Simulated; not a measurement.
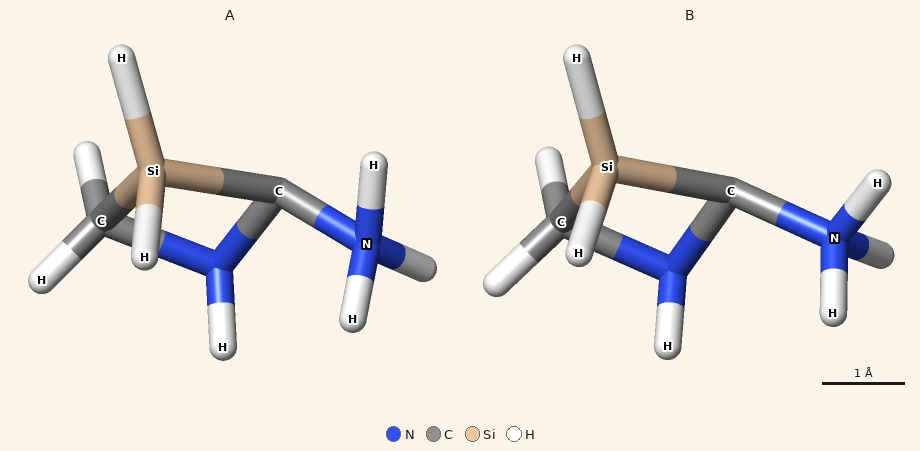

Two geometries of C2H8N2Si, drawn at one scale. One is the start of a relaxation, the other its converged end. A stick model, seen from a free direction.

All numbers below come from an electronic-structure code, RKS PBE/def2-mTZVP. Set-up: no spin polarisation; force threshold 0.02 eV/Å; at most 50 steps.

Which geometry has the lower energy?

Answer. Structure B is the relaxed one. The run was meant to prepare an end point of a later path (hydrogen shift) calculation, from a guessed geometry; whether the relaxed structure still is that end point isn't judged here. Over 10 accepted moves (11 points after the start) the energy falls by 134.1 kJ/mol. The largest force component goes from 3.2 to 0.01 eV/Å. The line search rejected the trial step at point 4 of the run, counted from 0. The largest move after the best rigid fit is that of an H atom, 0.59 Å. Largest moves by element: H 0.59 Å, N 0.14 Å, C 0.11 Å, Si 0.09 Å. Some distances before and after: C–N 1.396 → 1.467 Å, C–H 1.040 → 1.098 Å, C–N 1.575 → 1.521 Å, C–Si 1.907 → 1.855 Å. Bond angles that change, for instance: C–N–H 76.3° → 110.2°, H–N–H 132.8° → 106.9°, N–C–Si 118.0° → 128.9°.

Run time: the PBE/def2-mTZVP relaxation behind this (13 atoms in its input) took 34 s of wall time on 2 threads of Arm Neoverse V2, with a peak memory of 0.16 GiB. The command was `dft run input.yaml --threads 2 --pin off --max-ram 3072MiB --backend cpu --events-out ev --progress --plain --runs-dir out`. The host was shared, so the time is rough. The program was a development build.
